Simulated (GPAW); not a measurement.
## Optical response of BaTiO3

Wanted: where BaTiO3 starts to absorb, how strongly, and its refractive index. The cell comes from an older database entry, whose edges can differ from later determinations, mostly by under a per cent.

Calculated with GPAW 26.7.0; DFT, PBE, plane-wave PAW (GPAW data sets), scalar-relativistic, RPA, optical limit.

The database entry behind the starting cell differs from later determinations by our own check (c/a about 0.6 % short), so it need not match the best structure at ambient conditions.

**1. The starting structure**

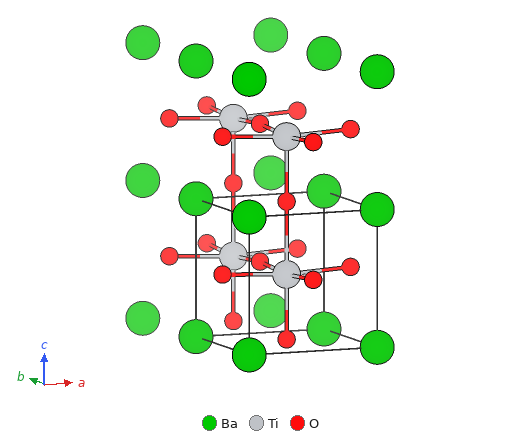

The starting structure, seen slightly off an axis (barium green, titanium light grey, oxygen red). 1×2×2 cells are drawn. Some periodic images of atoms are drawn too.

**2. Ground state**

First the ground state: is it a metal or has it a gap?

This step: DFT, PBE, plane-wave PAW (GPAW data sets), scalar-relativistic, ground state (GPAW 26.7.0).

The input, gs.py:

```python
from ase import Atoms
from ase.dft.bandgap import bandgap
from gpaw import GPAW, PW, FermiDirac

atoms = Atoms(['Ba', 'Ti', 'O', 'O', 'O'],
              cell=[[3.999800000000, 0.000000000000, 0.000000000000],
                    [0.000000000000, 3.999800000000, 0.000000000000],
                    [0.000000000000, 0.000000000000, 4.018000000000]],
              scaled_positions=[[0.000000000000, 0.000000000000, 0.000000000000],
                                [0.500000000000, 0.500000000000, 0.490000000000],
                                [0.000000000000, 0.500000000000, 0.517000000000],
                                [0.500000000000, 0.000000000000, 0.517000000000],
                                [0.500000000000, 0.500000000000, 0.019000000000]],
              pbc=[True, True, True])
atoms.calc = GPAW(mode=PW(500), xc='PBE', kpts={'size': (6, 6, 6), 'gamma': True},
                  occupations=FermiDirac(0.05), maxiter=150, txt='gs.txt')
print('energy (eV)', atoms.get_potential_energy())
print('Fermi level (eV)', atoms.calc.get_fermi_level())
print('valence electrons', atoms.calc.get_number_of_electrons())
print('gap (eV)', bandgap(atoms.calc, output=None)[0])
print('direct gap (eV)', bandgap(atoms.calc, direct=True, output=None)[0])
atoms.calc.write('gs.gpw')
```

The run is started by

```console
$ OMP_NUM_THREADS=1 python gs.py
```

Numbers of over 12 decimals in the logs are rounded to 6 here.

Output:

```text
__  _  _
 | _ |_)|_||  |
 |__||  | ||/\| - 26.7.0

Versions:
  Python: 3.12.14
  ASE:    3.29.0
  Numpy:  2.5.5
  Scipy:  1.18.1
  Libxc:  7.0.0

Input parameters:
  mode=PW(ecut=500.0),
  kpts=MonkhorstPack(size=(6, 6, 6), gamma=True),
  maxiter=150,
  occupations=Occupations(name='fermi-dirac', width=0.05, fixmagmom=False),
  xc=XC(name='PBE')

Diagonalizing LCAO Hamiltonian
Converting LCAO to pw mode
   .---------.
  /|         |
 * |         |
 |O|         |
 | |  OTi    |
 | .---------.
 |/    O    /
 Ba--------*

Atoms  # Å, Bohr magnetons
|   | symbol |        x |        y |        z |    initial magnetic moments |
| 0 |     Ba | 0.000000 | 0.000000 | 0.000000 | ( 0.0000,  0.0000,  0.0000) |
| 1 |     Ti | 1.999900 | 1.999900 | 1.968820 | ( 0.0000,  0.0000,  0.0000) |
| 2 |      O | 0.000000 | 1.999900 | 2.077306 | ( 0.0000,  0.0000,  0.0000) |
| 3 |      O | 1.999900 | 0.000000 | 2.077306 | ( 0.0000,  0.0000,  0.0000) |
| 4 |      O | 1.999900 | 1.999900 | 0.076342 | ( 0.0000,  0.0000,  0.0000) |

Unit cell  # Å
| periodic |        x |        y |        z |  lengths |    angles |
|      yes | 3.999800 | 0.000000 | 0.000000 | 3.999800 | 90.000000 |
|      yes | 0.000000 | 3.999800 | 0.000000 | 3.999800 | 90.000000 |
|      yes | 0.000000 | 0.000000 | 4.018000 | 4.018000 | 90.000000 |

Number of symmetries: 8
Symmetry operations  # r_c * U_cc + t_c -> r_c
|   | kind |            matrix            |
| 0 |  E   |  1, 0, 0,  0, 1, 0,  0, 0, 1 |
| 1 |  σ   |  1, 0, 0,  0,-1, 0,  0, 0, 1 |
| 2 |  σ   |  0, 1, 0,  1, 0, 0,  0, 0, 1 |
| 3 |  C4  |  0, 1, 0, -1, 0, 0,  0, 0, 1 |
| 4 |  C4  |  0,-1, 0,  1, 0, 0,  0, 0, 1 |
| 5 |  σ   |  0,-1, 0, -1, 0, 0,  0, 0, 1 |
| 6 |  σ   | -1, 0, 0,  0, 1, 0,  0, 0, 1 |
| 7 |  C2  | -1, 0, 0,  0,-1, 0,  0, 0, 1 |

BZ-sampling:
  Number of BZ points: 216
  Number of IBZ points: 40

  Monkhorst-Pack size: [6, 6, 6]
  Monkhorst-Pack shift: [0.083333, 0.083333, 0.083333]

K-points  # in reciprocal-cell coordinates
|     |                                coordinates |     weight |
|   0 | (  0.00000000,   0.00000000,   0.00000000) | 0.00462963 |
|   1 | (  0.00000000,   0.00000000,   0.16666667) | 0.00925926 |
|   2 | (  0.00000000,   0.00000000,   0.33333333) | 0.00925926 |
|   3 | (  0.00000000,   0.00000000,   0.50000000) | 0.00462963 |
|   4 | (  0.16666667,   0.00000000,   0.00000000) | 0.01851852 |
|   5 | (  0.16666667,   0.00000000,   0.16666667) | 0.03703704 |
|   6 | (  0.16666667,   0.00000000,   0.33333333) | 0.03703704 |
|   7 | (  0.16666667,   0.00000000,   0.50000000) | 0.01851852 |
|   8 | (  0.16666667,   0.16666667,   0.00000000) | 0.01851852 |
|   9 | (  0.16666667,   0.16666667,   0.16666667) | 0.03703704 |
| ... |                                            |            |
|  39 | (  0.50000000,   0.50000000,   0.50000000) | 0.00462963 |

Plane wave coefficients: 1647
Cutoff: 500.0 eV

Spin-components: 1 (collinear spins)
Bands:           28
Projectors:      27
Spin-degeneracy: 2
Datatype:        complex128

Parallelization:
  kpt:    1
  domain: 1
  band:   1

Density:
  Valence electrons: 40.0
  Components: 1
  Grid points: [21 21 21]
  Charge: 0.0  # |e|

Potential:
  Grid points: [21 21 21]

species:
  Ba:
    name:    Barium
    id:
    Z:       56.0
    valence: 10
    core:    46
    charge:  0.0  # [|e|]
    compensation charges:
      type: gauss
      rc: 0.37  # [Å]
      lmax: 2
    cutoffs:
      filter: 2.06  # [Å]
      core: 2.33  # [Å]
    projectors
    | kind |    occ | energy [eV] | rcut [Å] |
    |   5s |  2.000 |     -33.644 |    1.164 |
    |   6s |  2.000 |      -3.229 |    1.164 |
    |   5p |  6.000 |     -18.744 |    1.164 |
    |    p |        |       0.000 |    1.164 |
    |    d |        |       0.000 |    1.164 |
    |    d |        |      27.211 |    1.164 |

    Using partial waves for Ba as LCAO basis

  Ti:
    name:    Titanium
    id:
    Z:       22.0
    valence: 12
    core:    10
    charge:  0.0  # [|e|]
    compensation charges:
      type: gauss
      rc: 0.38  # [Å]
      lmax: 2
    cutoffs:
      filter: 2.23  # [Å]
      core: 1.02  # [Å]
    projectors
    | kind |    occ | energy [eV] | rcut [Å] |
    |   3s |  2.000 |     -62.623 |    1.270 |
    |   4s |  2.000 |      -4.466 |    1.270 |
    |   3p |  6.000 |     -38.862 |    1.058 |
    |   4p |  0.000 |      -1.466 |    1.058 |
    |   3d |  2.000 |      -4.258 |    1.058 |
    |    d |        |      22.953 |    1.058 |

    Using partial waves for Ti as LCAO basis

  O:
    name:    Oxygen
    id:
    Z:       8.0
    valence: 6
    core:    2
    charge:  0.0  # [|e|]
    compensation charges:
      type: gauss
      rc: 0.21  # [Å]
      lmax: 2
    cutoffs:
      filter: 1.17  # [Å]
      core: 0.83  # [Å]
    projectors
    | kind |    occ | energy [eV] | rcut [Å] |
    |   2s |  2.000 |     -23.961 |    0.688 |
    |   2p |  4.000 |      -9.029 |    0.598 |
    |    s |        |       3.251 |    0.688 |
    |    p |        |      18.182 |    0.598 |
    |    d |        |       0.000 |    0.619 |

    Using partial waves for O as LCAO basis

Reference energy: -250624.413696  # eV

eigensolver:
  PPCG
  Converge bands: occupied
  niter=2

density mixing:
  MSR1-Mixer
  Pratt-step length: 0.05
  Maximum mixing coefficient: 0.75
  Old densities: 10
  SVD Regularization: 0.005
  Good broyden scale: 1.0
  Trust region scale: 1.0
  Backstep threshold: 4.0
  History deletion threshold: 6.0
  Fourier metric: weight=20.0, sigma=0.015

occupation numbers:
  Fermi-Dirac:
    width: 0.0500  # eV

poisson solver:
  ecut: 4000.0  # eV

xc functional:
  name: PBE with 2 nearest neighbor stencil

convergence criteria:
- Maximum [total energy] change in last 3 cyles: 0.0005 eV / valence electron
- Maximum integral of absolute [dens]ity change: 0.0001 electrons / valence electron
- Maximum integral of absolute [eigenst]ate change: 4e-08 eV^2 / valence electron
maximum number of iterations: 150

SCF iterations
|iter     |      energy | eigst |  dens |
|iter:   1||  -43.331333 | -0.11 |       |
|iter:   2||  -41.630393 | -1.67 | -0.88 |
|iter:   3||  -38.479363 | -0.71 | -0.94 |
|iter:   4||  -38.236232 | -1.83 | -1.43 |
|iter:   5||  -38.192843 | -2.57 | -1.62 |
|iter:   6||  -38.198549 | -3.36 | -1.99 |
|iter:   7||  -38.198460c| -4.20 | -2.70 |
|iter:   8||  -38.198401c| -4.68 | -2.99 |
|iter:   9||  -38.198408c| -6.26 | -3.49 |
|iter:  10||  -38.198410c| -6.89 | -3.90 |
|iter:  11||  -38.198410c| -8.18c| -4.64c|

Converged in 11 steps
SCF loop duration: 26.189 s (2.381 s/step)
Energy contributions relative to reference atoms: (reference = -250624.413696)

Energy contributions:
  Kinetic:          37.678332
  Coulomb:         -38.608372
  Zero:              0.190137
  External:          0.000000
  Xc:              -37.458507
  Entropy:          -0.000000
  Spinorbit:         0.000000
  ----------------------------
  Free energy:     -38.198410
  Extrapolated:    -38.198410

dipole moment: (-35.454764, -35.454764, -33.922629)  # |e|*Ang

Fermi level: 8.616
Eigenvalues  # (at kpt = [0.000, 0.000, 0.000])
| band index |      eig [eV] | occ [0-2] |
|          0 |       -48.852 |     2.000 |
|        ... |               |           |
|         12 |         5.362 |     2.000 |
|         13 |         5.362 |     2.000 |
|         14 |         6.453 |     2.000 |
|         15 |         6.453 |     2.000 |
|         16 |         6.546 |     2.000 |
|         17 |         7.394 |     2.000 |
|         18 |         7.408 |     2.000 |
|         19 |         7.408 |     2.000 |
|         20 |         9.498 |     0.000 |
|         21 |         9.711 |     0.000 |
|         22 |         9.711 |     0.000 |
|         23 |        11.690 |     0.000 |
|         24 |        11.785 |     0.000 |
|         25 |        12.707 |     0.000 |
|         26 |        12.765 |     0.000 |
|         27 |        15.002 |     0.000 |

Gap: 1.811 eV
Transition (v -> c):
  (s=0, k=39, n=19, [0.50, 0.50, 0.50]) -> (s=0, k=0, n=20, [0.00, 0.00, 0.00])
Direct/indirect transitions are different
Direct gap: 2.090 eV
Transition at: (s=0, k=0, n=19, [0.00, 0.00, 0.00])

--- standard output ---
energy (eV) -38.198410
Fermi level (eV) 8.615977
valence electrons 40.0
gap (eV) 1.811109
direct gap (eV) 2.089939
```

Elapsed: 29 s, on 1 thread of Intel Xeon Platinum 8375C at 2.90GHz (Ice Lake), shared host; peak memory 0.19 GiB.

Numbers from this step:

```
energy                 : -38.20 eV
Fermi energy           : 8.616 eV
gap on the k-mesh      : 1.811 eV
direct gap on the mesh : 2.090 eV
electrons              : 40
```

There is a gap, 1.81 eV on this mesh (points off the mesh can give less), so no carriers' term is needed.

**3. Bands for the response**

At the fixed density, many empty bands are solved on the mesh of the response, since the spectrum sums over them.

This step: DFT, PBE, plane-wave PAW (GPAW data sets), scalar-relativistic, bands at fixed density (GPAW 26.7.0).

The input, nscf.py:

```python
from ase.dft.bandgap import bandgap
from gpaw import GPAW, FermiDirac

calc = GPAW('gs.gpw').fixed_density(kpts={'size': (7, 7, 7), 'gamma': True}, nbands=57, convergence={'bands': 51},
                                    occupations=FermiDirac(0.001), txt='nscf.txt')
print('gap (eV)', bandgap(calc, output=None)[0])
print('direct gap (eV)', bandgap(calc, direct=True, output=None)[0])
print('top band over the Fermi level (eV)', min(calc.get_eigenvalues(kpt=k)[50] for k in range(len(calc.get_ibz_k_points()))) - calc.get_fermi_level())
calc.write('full.gpw', mode='all')
```

The run is started by

```console
$ OMP_NUM_THREADS=1 python nscf.py
```

Output:

```text
Diagonalizing LCAO Hamiltonian
Converting LCAO to pw mode
convergence criteria:
- Maximum integral of absolute [eigenst]ate change: 4e-08 eV^2 / valence electron
maximum number of iterations: 150

SCF iterations
|iter     |      energy | eigst |  dens |
|iter:   1||             | +3.24 |       |
|iter:   2||             | +2.07 |       |
|iter:   3||             | +0.93 |       |
|iter:   4||             | -0.38 |       |
|iter:   5||             | -1.30 |       |
|iter:   6||             | -2.34 |       |
|iter:   7||             | -3.17 |       |
|iter:   8||             | -4.21 |       |
|iter:   9||             | -5.01 |       |
|iter:  10||             | -6.02 |       |
|iter:  11||             | -6.78 |       |
|iter:  12||             | -7.45c|       |
SCF steps: 12
  __  _  _
 | _ |_)|_||  |
 |__||  | ||/\| - 26.7.0

Versions:
  Python: 3.12.14
  ASE:    3.29.0
  Numpy:  2.5.5
  Scipy:  1.18.1
  Libxc:  7.0.0

Input parameters:
  mode=PW(ecut=500.0),
  convergence={'bands': 51},
  gpts=array([21, 21, 21]),
  kpts=MonkhorstPack(size=(7, 7, 7), gamma=True),
  maxiter=150,
  nbands=57,
  occupations=Occupations(name='fermi-dirac', width=0.001, fixmagmom=False),
  parallel={},
  xc=XC(name='PBE')

--- standard output ---
gap (eV) 1.903688
direct gap (eV) 2.089939
top band over the Fermi level (eV) 27.566873
```

Wall time 53 s (1 thread); peak memory 0.24 GiB.

Numbers from this step:

- gap on the k-mesh: 1.904 eV

**4. Dielectric function, RPA**

Local fields let the induced charge screen the field inside the cell, which as a rule lowers ε, most along directions where the density is uneven.

This step: DFT, PBE, plane-wave PAW (GPAW data sets), scalar-relativistic, RPA, optical limit (GPAW 26.7.0).

The input, df.py:

```python
from gpaw.response.df import DielectricFunction

df = DielectricFunction('full.gpw', frequencies={'type': 'nonlinear', 'domega0': 0.03, 'omega2': 8},
                        ecut=50,
                        eta=0.15,
                        nbands=51,
                        txt='df.txt')
for direction in ['x', 'z']:
    df.get_dielectric_function(xc='RPA', direction=direction, filename=f'df_{direction}.csv')
```

The run is started by

```console
$ OMP_NUM_THREADS=1 python df.py
```

Output:

```text
Using integrator: PointIntegrator
NonLinearFrequencyDescriptor(from 0.000 to 88.070 eV, 529 points)
Nonperiodic BCs:  [False False False]
Using integrator: PointIntegrator
NonLinearFrequencyDescriptor(from 0.000 to 88.070 eV, 529 points)
Nonperiodic BCs:  [False False False]

Calculating chi0 body with:
    Ground state adapter containing:
    Number of spins: 1
    Number of kpoints: 343
    Number of irreducible kpoints: 40
    Number of completely occupied states: 20
    Number of partially occupied states: 20

    Linear response parametrization:
    q_c: [0.0, 0.0, 0.0]
    Number of frequency points: 529
    Planewave cutoff: 50.0
    Number of bands: 51
    Number of planewaves: 57
    Broadening (eta): 0.15

Integrating chi0 body.

Symmetries of q_c:
    Direct symmetries (Uq -> q): 8
    Indirect symmetries (TUq -> q): 8
In total 16 allowed symmetries.

40 groups of equivalent kpoints. 88.338192% reduction.

Integral kind: spectral function

Calculating chi0 optical extensions with:
    Ground state adapter containing:
    Number of spins: 1
    Number of kpoints: 343
    Number of irreducible kpoints: 40
    Number of completely occupied states: 20
    Number of partially occupied states: 20

    Linear response parametrization:
    Number of frequency points: 529
    Planewave cutoff: 50.0
    Number of bands: 51
    Number of planewaves: 57
    Broadening (eta): 0.15
Integrating chi0 head and wings.

Symmetries of q_c:
    Direct symmetries (Uq -> q): 8
    Indirect symmetries (TUq -> q): 8
In total 16 allowed symmetries.

40 groups of equivalent kpoints. 88.338192% reduction.

Integral kind: spectral function wings
```

The job ended after 11 s (1 thread; peak memory 0.37 GiB).

This step gave:

- electronic dielectric constant ε∞, mean over x, y and z (by symmetry where fewer were run): 5.846

Some rows of df_x.csv (energy; Re and Im without local fields; Re and Im with them):

```text
0.000000, 6.202681, 0.000000, 5.966072, 0.000000
0.429336, 6.244127, 0.029653, 6.005539, 0.028226
0.878195, 6.385296, 0.067543, 6.139808, 0.064169
1.347938, 6.680983, 0.130718, 6.420240, 0.123695
1.840057, 7.304529, 0.318161, 7.008372, 0.298845
2.356191, 8.072910, 1.145631, 7.726575, 1.061365
2.898142, 8.757490, 3.051671, 8.417666, 2.790592
3.467895, 7.918659, 5.228512, 7.791396, 4.829387
4.067647, 5.570276, 7.222255, 5.834211, 6.905519
4.699832, 1.847055, 4.217101, 1.788974, 4.470457
5.367152, 2.426735, 3.213272, 2.289544, 3.395325
6.072622, 3.931831, 3.036201, 3.727415, 3.142961
6.819608, 4.113290, 3.629719, 3.859523, 3.727108
7.611886, 2.651346, 4.009638, 2.151369, 4.130995
8.453705, 2.798668, 4.180600, 2.216280, 4.067534
9.349861, 1.057338, 4.294604, 0.697940, 3.978552
10.305790, 0.090374, 4.198141, 0.051863, 3.784730
11.327680, -0.255870, 2.427424, -0.325203, 2.325319
12.422601, 0.217682, 1.346866, -0.073766, 1.273474
13.598673, 0.894543, 0.745385, 0.516246, 0.677390
```

(Continued in part 2 of 2.)

[Machine, clock and banner lines and Python warnings are left out of the logs.]

[Logs are printed without paths, hosts, clocks, repeated set-up lines and the standing remarks that a program may print on its own settings, such as how far it seeks lower states.]

[Hosts, paths, dates, database ids (printed as entryN), source tags and the programs' standing remarks are cut or masked in the printed files.]
